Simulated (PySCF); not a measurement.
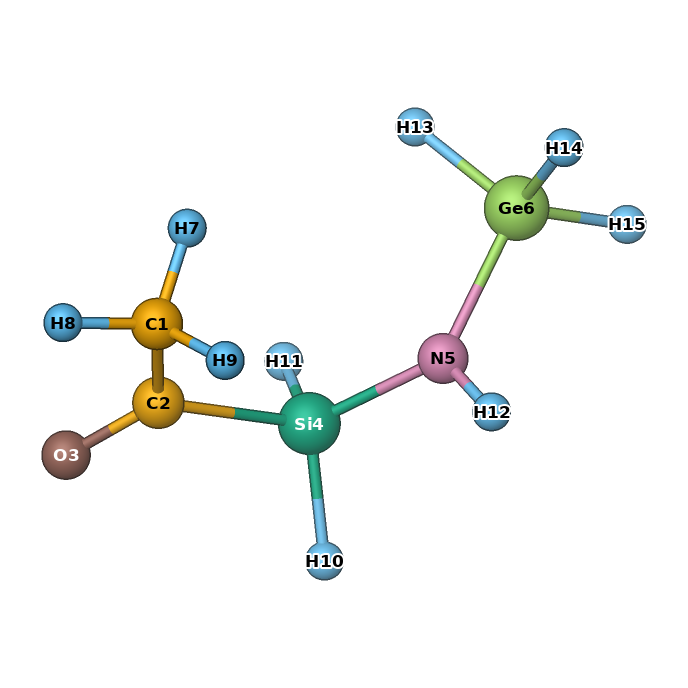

Computed geometry: PBE0-D3(BJ)/def2-SVP optimisation. No frequency run is at hand to confirm it as a minimum.

Give these bond angles: C1–C2–O3, C1–C2–Si4, C2–C1–H7, C2–C1–H8, C2–C1–H9, C2–Si4–N5, C2–Si4–H11, O3–C2–Si4, N5–Si4–H10, N5–Ge6–H14, N5–Ge6–H15, Ge6–N5–H12.

| angle | degrees |
| --- | --- |
| C1–C2–O3 | 122.5 |
| C1–C2–Si4 | 121.3 |
| C2–C1–H7 | 109.8 |
| C2–C1–H8 | 110.5 |
| C2–C1–H9 | 109.9 |
| C2–Si4–N5 | 115.3 |
| C2–Si4–H11 | 105.6 |
| O3–C2–Si4 | 116.1 |
| N5–Si4–H10 | 110.9 |
| N5–Ge6–H14 | 108.7 |
| N5–Ge6–H15 | 111.8 |
| Ge6–N5–H12 | 114.7 |

Cost: the PBE0-D3(BJ)/def2-SVP geometry optimisation behind this (15 atoms in its input) needed 3.2 min (wall time) on one thread (processor not recorded).
